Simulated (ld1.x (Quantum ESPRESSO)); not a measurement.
Run report: As, pseudopotential generation

System: arsenic (As, Z = 33), core [Ar], reference valence 3d10 4s1.75 4p3.25, valence charge 15.
Method: ultrasoft potential, PBE, non-relativistic, made with ld1.x (Quantum ESPRESSO) 7.5.

**Input**
```
 &input
   title='As', zed=33., rel=0, dft='PBE', iswitch=3,
   config='[Ar] 3d10 4s1.75 4p3.25',
   nld=3, rlderiv=2.05, eminld=-5.0, emaxld=5.0, deld=0.02
 /
 &inputp
   pseudotype=3, tm=.true., lloc=-1, rcloc=1.45,
   nlcc=.true., rcore=0.45,
   which_augfun='PSQ', rmatch_augfun=0.40,
   file_pseudopw='As.UPF', file_wfcaegen='ae.wfc', file_wfcncgen='nc.wfc', file_beta='beta', file_chi='chi', file_wfcusgen='us.wfc'
 /
6
4S  1  0   1.75   0.00  1.45  1.85  0.0
4S  1  0   0.00  -0.70  1.45  1.85  0.0
4P  2  1   3.25   0.00  1.50  1.90  0.0
4P  2  1   0.00   0.25  1.50  1.90  0.0
3D  3  2  10.00   0.00  0.45  0.55  0.0
3D  3  2   0.00  -2.70  0.45  0.55  0.0
 &test
   configts(1)='3d10 4s1.75 4p3.25'
 /
```

Command:
```bash
ld1.x < As.in > As.out
```

**Log**
```
     Program LD1 v.7.5
     --------------------------- All-electron run ----------------------------

     As

     atomic number is 33.00
     dft =PBE   lsd =0 sic =0 latt =0  beta=0.20 tr2=1.0E-14
     Exchange-correlation= PBE
                           (   1   4   3   4   0   0   0)
     mesh =1209 r(mesh) =  99.83237 a.u. xmin = -7.00 dx = 0.01250
     1 Ry =  13.60569312 eV

     n l     nl                  e(Ry)          e(Ha)          e(eV)
     1 0     1S 1( 2.00)      -848.1797      -424.0898    -11540.0727
     2 0     2S 1( 2.00)      -106.3821       -53.1911     -1447.4023
     2 1     2P 1( 6.00)       -95.1343       -47.5672     -1294.3682
     3 0     3S 1( 2.00)       -13.5487        -6.7743      -184.3393
     3 1     3P 1( 6.00)        -9.7517        -4.8759      -132.6787
     3 2     3D 1(10.00)        -3.0961        -1.5480       -42.1243
     4 0     4S 1( 1.75)        -1.0484        -0.5242       -14.2647
     4 1     4P 1( 3.25)        -0.3961        -0.1980        -5.3892

     final scf error:  1.6E-15 reached in  30 iterations

     Etot =   -4470.780578 Ry,   -2235.390289 Ha,  -60828.068560 eV

     Ekin =    4467.971543 Ry,    2233.985771 Ha,   60789.849690 eV
     Encl =  -10694.456187 Ry,   -5347.228094 Ha, -145505.489004 eV
     Eh   =    1920.935278 Ry,     960.467639 Ha,   26135.655901 eV
     Exc  =    -165.231211 Ry,     -82.615605 Ha,   -2248.085146 eV

     normalization and overlap integrals

     s(1S/1S) =  1.000000  <r> =   0.0464  <r2> =    0.0029  r(max) =   0.0307
     s(2S/2S) =  1.000000  <r> =   0.2067  <r2> =    0.0503  r(max) =   0.1744
     s(2P/2P) =  1.000000  <r> =   0.1788  <r2> =    0.0391  r(max) =   0.1375
     s(3S/3S) =  1.000000  <r> =   0.6092  <r2> =    0.4275  r(max) =   0.5305
     s(3P/3P) =  1.000000  <r> =   0.6218  <r2> =    0.4542  r(max) =   0.5239
     s(3D/3D) =  1.000000  <r> =   0.6747  <r2> =    0.5751  r(max) =   0.4740
     s(4S/4S) =  1.000000  <r> =   1.9675  <r2> =    4.4601  r(max) =   1.6339
     s(4P/4P) =  1.000000  <r> =   2.5415  <r2> =    7.6616  r(max) =   1.9957

     ------------------------ End of All-electron run ------------------------

     --------------------- Generating US pseudopotential ---------------------

      Generating local potential from pseudized AE potential:
      Matching radius rcloc =   1.4500

      Local pseudo, rcloc= 1.460 Estimated cut-off energy=    11.44 Ry

      Computing core charge for nlcc:

       r > 0.45 : true rho core
       r < 0.45 : rho core = a sin(br)/r    a=  34.20  b=   3.92

      Integrated core pseudo-charge :   9.14
      Wfc-us  4S rcutus= 1.828  Estimated cut-off energy=    13.78 Ry
      Wfc-us  4S rcutus= 1.828  Estimated cut-off energy=    14.40 Ry
      Wfc-us  4P rcutus= 1.922  Estimated cut-off energy=    20.13 Ry
      Wfc-us  4P rcutus= 1.922  Estimated cut-off energy=    21.23 Ry
      Wfc-us  3D rcutus= 0.551  Estimated cut-off energy=   369.39 Ry
      Wfc-us  3D rcutus= 0.551  Estimated cut-off energy=   370.38 Ry

     Q pseudized with Bessel functions
     Expected ecutrho=    2632.6907 due to l1=  2   l2=  2

 %%%%%%%%%%%%%%%%%%%%%%%%%%%%%%%%%%%%%%%%%%%%%%%%%%%%%%%%%%%%%%%%%%%%%%%%%%%%%%
     Error in routine chargeps (1):
     negative rho
 %%%%%%%%%%%%%%%%%%%%%%%%%%%%%%%%%%%%%%%%%%%%%%%%%%%%%%%%%%%%%%%%%%%%%%%%%%%%%%

     stopping ...
```

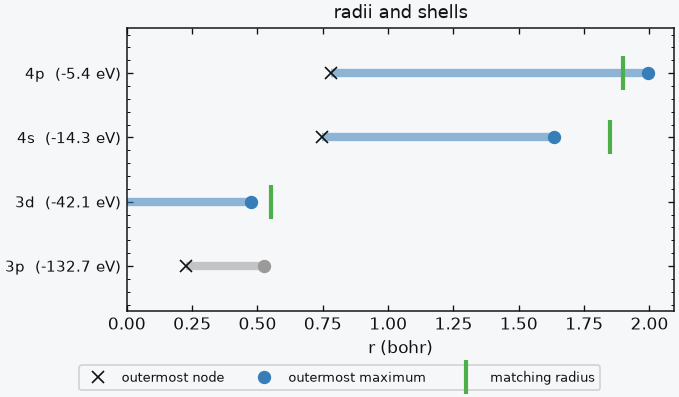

Fig. 1: Outer shells of the all-electron reference atom: each bar runs from the outermost node (or the nucleus) to the outermost maximum of u(r); the tick is the radius chosen for the pseudo-wave. Shells without a tick have no pseudo-wave of their own. Levels, nodes and maxima are from ld1.x, non-relativistic.

- Radii against the shells: 3d: 0.55 bohr, outside the maximum; 4s: 1.85 bohr, outside the maximum; 4p: 1.90 bohr, between node and maximum.

**What the run reported**

| quantity | value |
| --- | --- |
| outcome | ended with an error |
| hardware | 1 CPU thread, shared host |

**What went wrong**

The generator stopped with the message “chargeps: negative rho”. In words: the spherical valence density built from the smooth waves and the augmentation charge turned negative at some radius.

Cost: the run behind this lasted 0.08 s of wall time on one thread (processor not recorded).
